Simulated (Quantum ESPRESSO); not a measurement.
# Band extrema and thermoelectric coefficients of Sc2AsP (invented, CuAu-ordered zincblende type), part 5 of 7

Aim: where do the bands of Sc2AsP (invented, CuAu-ordered zincblende type) have their extrema, how heavy are electrons and holes, and what Seebeck coefficient follows?

Quantum ESPRESSO 7.5; DFT PBEsol, scalar-relativistic, plane waves, GBRV ultrasoft pseudopotentials.

So far, gap on the ground-state mesh (eV): step 2 (a first look on a coarse mesh) 1.59; step 3 (relaxation) 1.35. The relaxed cell has a = 4.219, c = 5.929 Å (conventional setting).

### Step 6. Bands along a path

Eigenvalues along a path through the zone show the dispersion between the points of the mesh.

A path through the symmetry points, for the eye.

Contents of bands.in:

```
 &control
  verbosity = 'high'
    calculation='bands',
    prefix='x',
    outdir='./tmp',
    pseudo_dir='./pseudo',
 /
 &system
  nbnd = 26
    ibrav=0,
    nat=4,
    ntyp=3,
    ecutwfc=40.0,
    ecutrho=240.0,
    occupations='fixed',
 /
 &electrons
  diago_full_acc = .true.
  diago_thr_init = 1.0d-9
    conv_thr=1.0d-12,
    mixing_beta=0.7,
    electron_maxstep=100,
 /
ATOMIC_SPECIES
 P      30.9738  P.upf
 As     74.9216  As.upf
 Sc     44.9559  Sc.upf
CELL_PARAMETERS angstrom
     4.218539363    0.000000000    0.000000000
     0.000000000    4.218539363    0.000000000
     0.000000000    0.000000000    5.928812734
ATOMIC_POSITIONS crystal
 P      0.000000000   0.000000000   0.000000000
 As     0.500000000   0.500000000   0.500000000
 Sc     0.000000000   0.500000000   0.240185600
 Sc     0.500000000   0.000000000   0.759814400
K_POINTS crystal
 75
   0.000000000  0.000000000  0.000000000 1
   0.000000000  0.062500000  0.000000000 1
   0.000000000  0.125000000  0.000000000 1
   0.000000000  0.187500000  0.000000000 1
   0.000000000  0.250000000  0.000000000 1
   0.000000000  0.312500000  0.000000000 1
   0.000000000  0.375000000  0.000000000 1
   0.000000000  0.437500000  0.000000000 1
      [... 67 more points cut here ...]
```

Command:

```sh
> OMP_NUM_THREADS=1 mpirun -n 4 pw.x -nk 4 -in bands.in > bands.out
```

The program printed:

```text
[banner, memory and clock lines left out]
Program PWSCF v.7.5

     Atomic positions and unit cell read from directory:
     ./tmp/x.save/

     Message from routine setup:
     using ibrav=0 with symmetry is DISCOURAGED, use correct ibrav instead

     G-vector sticks info

     bravais-lattice index     =            0
     lattice parameter (alat)  =       7.9719  a.u.
     unit-cell volume          =     712.0140 (a.u.)^3
     number of atoms/cell      =            4
     number of atomic types    =            3
     number of electrons       =        32.00
     number of Kohn-Sham states=           26
     kinetic-energy cutoff     =      40.0000  Ry
     charge density cutoff     =     240.0000  Ry
     Exchange-correlation= SLA  PW   PSX  PSC
                           (   1   4  10   8   0   0   0)

     celldm(1)=   7.971884  celldm(2)=   0.000000  celldm(3)=   0.000000
     celldm(4)=   0.000000  celldm(5)=   0.000000  celldm(6)=   0.000000

     crystal axes: (cart. coord. in units of alat)
               a(1) = (   1.000000   0.000000   0.000000 )
               a(2) = (   0.000000   1.000000   0.000000 )
               a(3) = (   0.000000   0.000000   1.405418 )

     reciprocal axes: (cart. coord. in units 2 pi/alat)
               b(1) = (  1.000000  0.000000  0.000000 )
               b(2) = (  0.000000  1.000000  0.000000 )
               b(3) = (  0.000000  0.000000  0.711532 )

     PseudoPot. # 1 for P  read from file:
     ./pseudo/P.upf
     Pseudo is Ultrasoft + core correction, Zval =  5.0
     Using radial grid of  903 points,  6 beta functions with:
                l(1) =   0
                l(2) =   0
                l(3) =   1
                l(4) =   1
                l(5) =   2
                l(6) =   2
     Q(r) pseudized with  8 coefficients,  rinner =    1.300   1.300   1.300
                                                       1.300   1.300

     PseudoPot. # 2 for As read from file:
     ./pseudo/As.upf
     Pseudo is Ultrasoft + core correction, Zval =  5.0
     Using radial grid of  875 points,  6 beta functions with:
                l(1) =   0
                l(2) =   0
                l(3) =   1
                l(4) =   1
                l(5) =   2
                l(6) =   2
     Q(r) pseudized with  8 coefficients,  rinner =    1.300   1.300   1.300
                                                       1.300   1.300

     PseudoPot. # 3 for Sc read from file:
     ./pseudo/Sc.upf
     Pseudo is Ultrasoft + core correction, Zval = 11.0
     Using radial grid of  849 points,  6 beta functions with:
                l(1) =   0
                l(2) =   0
                l(3) =   1
                l(4) =   1
                l(5) =   2
                l(6) =   2
     Q(r) pseudized with  6 coefficients,  rinner =    1.200   1.200   1.200
                                                       1.200   1.200

     atomic species   valence    mass     pseudopotential
     P                 5.00    30.97380     P ( 1.00)
     As                5.00    74.92160     As( 1.00)
     Sc               11.00    44.95590     Sc( 1.00)

      8 Sym. Ops. (no inversion) found

   Cartesian axes

     site n.     atom                  positions (alat units)
         1        P      tau(   1) = (   0.0000000   0.0000000   0.0000000  )
         2        As     tau(   2) = (   0.5000000   0.5000000   0.7027092  )
         3        Sc     tau(   3) = (   0.0000000   0.5000000   0.3375613  )
         4        Sc     tau(   4) = (   0.5000000   0.0000000   1.0678571  )

   Crystallographic axes

     site n.     atom                  positions (cryst. coord.)
         1        P      tau(   1) = (  0.0000000  0.0000000  0.0000000  )
         2        As     tau(   2) = (  0.5000000  0.5000000  0.5000000  )
         3        Sc     tau(   3) = (  0.0000000  0.5000000  0.2401856  )
         4        Sc     tau(   4) = (  0.5000000  0.0000000  0.7598144  )

     number of k points=    75
                       cart. coord. in units 2pi/alat
        k(    1) = (   0.0000000   0.0000000   0.0000000), wk =   0.0266667
        k(    2) = (   0.0000000   0.0625000   0.0000000), wk =   0.0266667
        k(    3) = (   0.0000000   0.1250000   0.0000000), wk =   0.0266667
        k(    4) = (   0.0000000   0.1875000   0.0000000), wk =   0.0266667
        k(    5) = (   0.0000000   0.2500000   0.0000000), wk =   0.0266667
        k(    6) = (   0.0000000   0.3125000   0.0000000), wk =   0.0266667
        [...]

                       cryst. coord.
        k(    1) = (   0.0000000   0.0000000   0.0000000), wk =   0.0266667
        k(    2) = (   0.0000000   0.0625000   0.0000000), wk =   0.0266667
        k(    3) = (   0.0000000   0.1250000   0.0000000), wk =   0.0266667
        k(    4) = (   0.0000000   0.1875000   0.0000000), wk =   0.0266667
        k(    5) = (   0.0000000   0.2500000   0.0000000), wk =   0.0266667
        k(    6) = (   0.0000000   0.3125000   0.0000000), wk =   0.0266667
        [...]

     Dense  grid:    44631 G-vectors     FFT dimensions: (  40,  40,  60)

     Smooth grid:    24273 G-vectors     FFT dimensions: (  36,  36,  45)

     Dynamical RAM for                 wfc:       1.21 MB

     Dynamical RAM for     wfc (w. buffer):       1.21 MB

     Dynamical RAM for           str. fact:       2.04 MB

     Dynamical RAM for           local pot:       0.00 MB

     Dynamical RAM for          nlocal pot:       3.34 MB

     Dynamical RAM for                qrad:       3.73 MB

     Dynamical RAM for          rho,v,vnew:       4.24 MB

     Dynamical RAM for           G-vectors:       2.74 MB

     Dynamical RAM for          h,s,v(r/c):       0.12 MB

     Dynamical RAM for          <psi|beta>:       0.03 MB

     Dynamical RAM for                 psi:       2.41 MB

     Dynamical RAM for                hpsi:       2.41 MB

     Dynamical RAM for                spsi:       2.41 MB

     Dynamical RAM for      wfcinit/wfcrot:       2.43 MB

     Dynamical RAM for           addusdens:      32.52 MB

     Check: negative core charge=   -0.000002

     The potential is recalculated from file :
     ./tmp/x.save/charge-density

     Starting wfcs are   34 randomized atomic wfcs

     Band Structure Calculation
     Davidson diagonalization with overlap

     Computing kpt #:     1  of    19 on this pool

     Computing kpt #:     2  of    19 on this pool

     Computing kpt #:     3  of    19 on this pool

     Computing kpt #:     4  of    19 on this pool

     Computing kpt #:     5  of    19 on this pool

     Computing kpt #:     6  of    19 on this pool

     Computing kpt #:     7  of    19 on this pool

     Computing kpt #:     8  of    19 on this pool

     Computing kpt #:     9  of    19 on this pool

     Computing kpt #:    10  of    19 on this pool

     Computing kpt #:    11  of    19 on this pool

     Computing kpt #:    12  of    19 on this pool

     Computing kpt #:    13  of    19 on this pool

     Computing kpt #:    14  of    19 on this pool

     Computing kpt #:    15  of    19 on this pool

     Computing kpt #:    16  of    19 on this pool

     Computing kpt #:    17  of    19 on this pool

     Computing kpt #:    18  of    19 on this pool

     Computing kpt #:    19  of    19 on this pool

     ethr =  1.00E-09,  avg # of iterations = 40.4

     End of band structure calculation

          k = 0.0000 0.0000 0.0000 (  2987 PWs)   bands (ev):

   -43.5246 -43.5213 -22.2770 -22.2537 -22.2537 -22.2358 -22.2272 -22.2272
    -4.3194  -3.1416   2.6891   4.2465   4.2465   4.3138   4.8768   4.8768
     6.3228   7.6500   7.6995   7.9650   8.3062   8.4990   8.4990   8.7424
    11.2587  11.2587

          k = 0.0000 0.0625 0.0000 (  3008 PWs)   bands (ev):

   -43.5246 -43.5213 -22.2766 -22.2545 -22.2536 -22.2361 -22.2281 -22.2272
    -4.3024  -3.1408   2.7182   4.1911   4.2536   4.3199   4.8058   4.8739
     6.3334   7.6291   7.6987   7.9102   8.2377   8.5805   8.5949   8.8370
    11.1738  11.2098

          k = 0.0000 0.1250 0.0000 (  3024 PWs)   bands (ev):

   -43.5244 -43.5213 -22.2754 -22.2564 -22.2533 -22.2370 -22.2305 -22.2274
    -4.2528  -3.1393   2.8036   4.0420   4.2737   4.3346   4.6104   4.8664
     6.3694   7.5724   7.6974   7.8515   8.1230   8.7342   8.7690   9.0829
    10.9073  11.0368

          k = 0.0000 0.1875 0.0000 (  3026 PWs)   bands (ev):

   -43.5241 -43.5213 -22.2735 -22.2592 -22.2527 -22.2386 -22.2339 -22.2276
    -4.1746  -3.1398   2.9401   3.8383   4.3035   4.3224   4.3612   4.8563
     6.4413   7.4957   7.7012   7.8656   8.0007   8.9095   8.9207   9.3927
    10.4832  10.8690

     [... levels at further points cut ...]
          k = 0.5000 0.5000 0.3558 (  3080 PWs)   bands (ev):

   -43.5214 -43.5214 -22.2755 -22.2683 -22.2576 -22.2507 -22.2507 -22.2408
    -3.4738  -2.9328   3.3723   3.3723   3.7732   3.7732   4.6565   4.6739
     6.3521   6.5494   7.5482   7.5482   8.2279   8.2279   8.5962   8.8268
     9.4736   9.4736

     XML data file, pseudopotentials, collected wavefunctions
```

It took 23 s on 4 MPI ranks of Arm Neoverse V2, shared host; peak memory 0.09 GiB.

Electronic bands along the path, in eV, zero at the Fermi or highest occupied level of the dense run; v1 is the highest filled band, c1 the lowest empty one:

```
    point     v4     v3     v2     v1    c1    c2    c3    c4
        Γ  -0.63  -0.56   0.00   0.00  1.45  2.77  2.82  3.09
        X  -0.94  -0.85  -0.45  -0.04  2.45  2.62  2.73  2.85
        M  -0.04  -0.04  -0.04  -0.03  1.35  1.54  3.06  3.06
        Γ  -0.63  -0.56   0.00   0.00  1.45  2.77  2.82  3.09
        Z  -0.55  -0.55  -0.20  -0.20  1.99  2.12  2.99  3.17
        R  -0.53  -0.34  -0.30  -0.17  2.95  3.04  3.06  3.06
        A  -1.10  -1.10  -0.22  -0.20  1.48  1.67  2.67  2.67
        Z  -0.55  -0.55  -0.20  -0.20  1.99  2.12  2.99  3.17
jump to X  -0.94  -0.85  -0.45  -0.04  2.45  2.62  2.73  2.85
        R  -0.53  -0.34  -0.30  -0.17  2.95  3.04  3.06  3.06
jump to M  -0.04  -0.04  -0.04  -0.03  1.35  1.54  3.06  3.06
        A  -1.10  -1.10  -0.22  -0.20  1.48  1.67  2.67  2.67
```

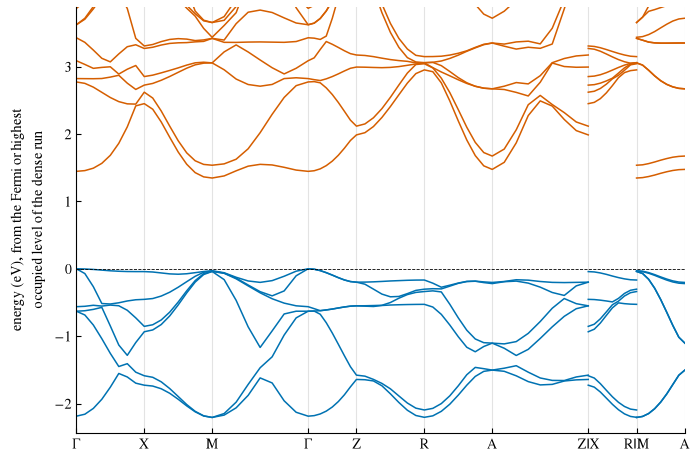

Electronic bands along the path; lines of filled and empty bands in two colours.

The path shows an indirect gap of 1.35 eV (valence top at Γ, conduction bottom at M). The least direct gap is 1.38 eV.

(Continued in part 6 of 7.)

[Launcher and loader lines and one remark on files are left out of these logs.]

[Logs are printed without paths, hosts, clocks, repeated set-up lines and the standing remarks that a program may print on its own settings, such as how far it seeks lower states.]

[Hosts, paths, dates, database ids (printed as entryN), source tags and the programs' standing remarks are cut or masked in the printed files.]
